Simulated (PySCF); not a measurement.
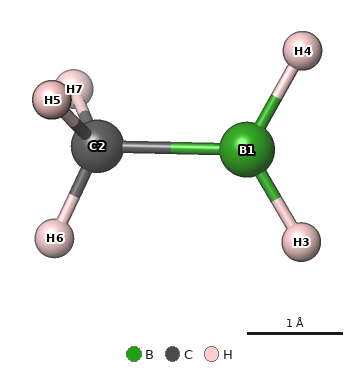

CH₅B, before the relaxation. Style: ball-and-stick. Shown at a tilt.

The start comes from GFN2-xTB. Its atoms were then displaced at random by about 0.01 Å.

These are results of PBE0-D3(BJ)/def2-SVP geometry optimisation, gas phase in PySCF 2.14.0, density-fitted response routines, not measurements.

```xyz
7

B     0.9155    0.0712    0.0041
C    -0.6632   -0.1072   -0.0140
H     1.6083   -0.8095   -0.1236
H     1.3632    1.1782    0.1244
H    -1.0952    0.2673    0.9040
H    -0.9934   -1.1244   -0.1437
H    -1.1013    0.4953   -0.8011
```

### Predict the outcome.

The largest move after the best rigid fit is that of H3, 0.063 Å. Largest moves by element: H 0.063 Å, B 0.033 Å, C 0.013 Å. Near-neighbour distances that change, for instance: B1–H3 1.128 → 1.211 Å, B1–C2 1.589 → 1.556 Å, C2–H5 1.081 → 1.106 Å, C2–H6 1.077 → 1.098 Å. Bond angles that change, for instance: H3–B1–H4 120.2° → 117.7°. The energy falls by 3.19 kcal/mol in 4 geometry steps. The run took 5.7 s on 1 thread of Arm Neoverse N1, with other jobs on the host.

The structure at the end:

```xyz
7

B     0.8836    0.0781   -0.0030
C    -0.6599   -0.1196   -0.0138
H     1.6633   -0.8389   -0.1350
H     1.3415    1.1918    0.1400
H    -1.0868    0.2978    0.9166
H    -1.0159   -1.1505   -0.1423
H    -1.0918    0.5123   -0.8124
```

After the run, drawn alike:

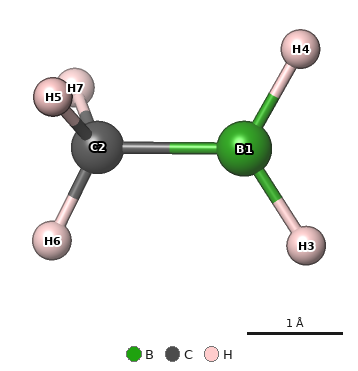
